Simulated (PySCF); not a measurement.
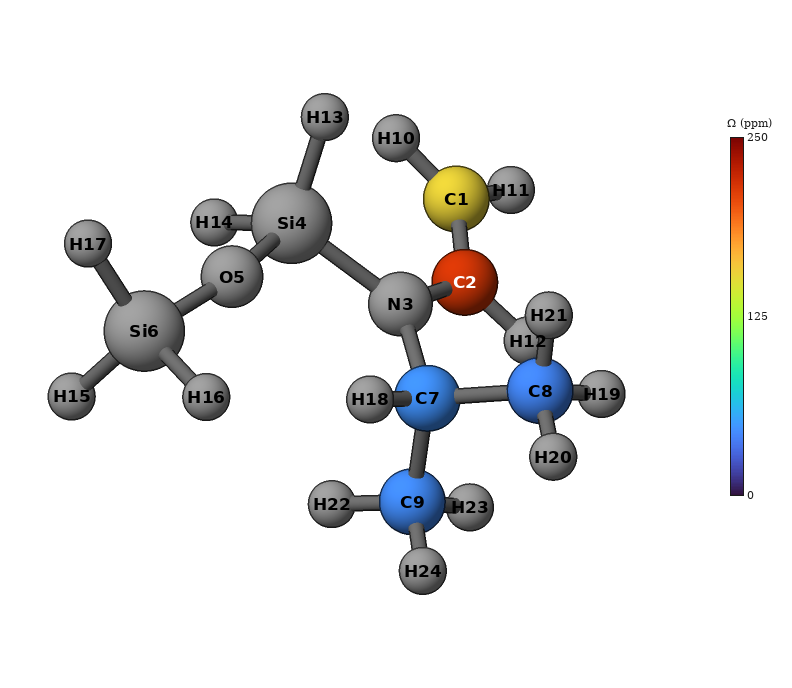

The C atoms are coloured by the span of their shielding tensor. The geometry was computed by an optimisation with GFN2-xTB. No frequency run is at hand to confirm it as a minimum. Level of theory: GIAO PBE0/pcSseg-1 NMR shielding, non-relativistic, gas phase (PySCF 2.14.0). Principal shieldings σ11 ≤ σ22 ≤ σ33, span Ω = σ33 − σ11, skew κ = 3(σiso − σ22)/Ω.

Question. Which C atom has the most anisotropic shielding?

Answer. C2, with a span of 215 ppm.

Give the shielding tensors of the C atoms.

| atom | σ11 | σ22 | σ33 | σiso | Ω | κ |
| --- | --- | --- | --- | --- | --- | --- |
| C1 | 13.2 | 123.5 | 167.6 | 101.4 | 154.4 | −0.43 |
| C2 | −69.2 | 56.9 | 145.6 | 44.4 | 214.7 | −0.17 |
| C7 | 115.4 | 144.2 | 162.5 | 140.7 | 47.0 | −0.22 |
| C8 | 142.9 | 157.5 | 186.8 | 162.4 | 43.9 | 0.33 |
| C9 | 141.0 | 157.9 | 186.7 | 161.9 | 45.7 | 0.26 |

Shieldings and span in ppm.

The geometry is semi-empirical. Around Si such bond lengths and angles can be off by a tenth of an ångström or more and by several degrees, and values that hang on the shape move with them.

Cost: the PBE0/pcSseg-1 NMR shielding run behind this (24 atoms in its input) took 95 s (wall time) on one thread of Arm Neoverse N1, with a peak memory of 1.1 GiB. The host was shared with other jobs, which can slow a run.
